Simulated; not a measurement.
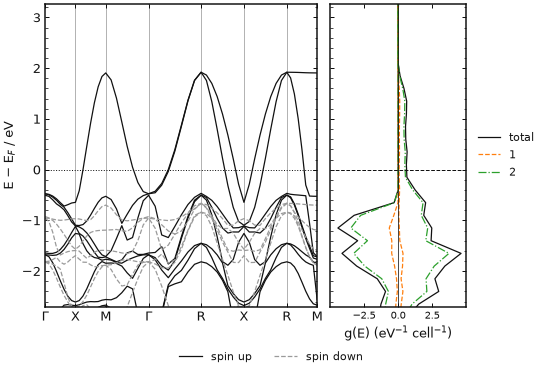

Band structure and density of states. Energies are counted from the Fermi level. The path runs straight from each named point to the next. The partial curves are projected on Löwdin-orthogonalised atomic shells. Spin-down states are drawn negative.

Calculation on LaCoO3, space group Pm-3m (No. 221), 5 atoms in the cell.

DFT with r2SCAN, PAW plane waves, Ueff = 6.7 eV on Co d, spin-polarised, 6×6×6 k mesh, 500 eV cutoff.

The numbered curves are projections. Which is which? The candidates: Co 3d, O 2p.

1 is Co 3d; 2 is O 2p.

What kind of electronic state is this?

A half-metal: spin-up bands cross the Fermi level, while the spin-down bands leave a gap of 3.93 eV along the path around it. The cell's moment is 2.0 μB, a whole number as a half-metal requires.

The structure was built from a prototype or by substitution, so it need not be a known phase. The cell is at −11 GPa in this functional.

Run time: the run behind this (5 atoms in its input) took 2.9 min of wall time on one thread (processor not recorded). The program was a development build.
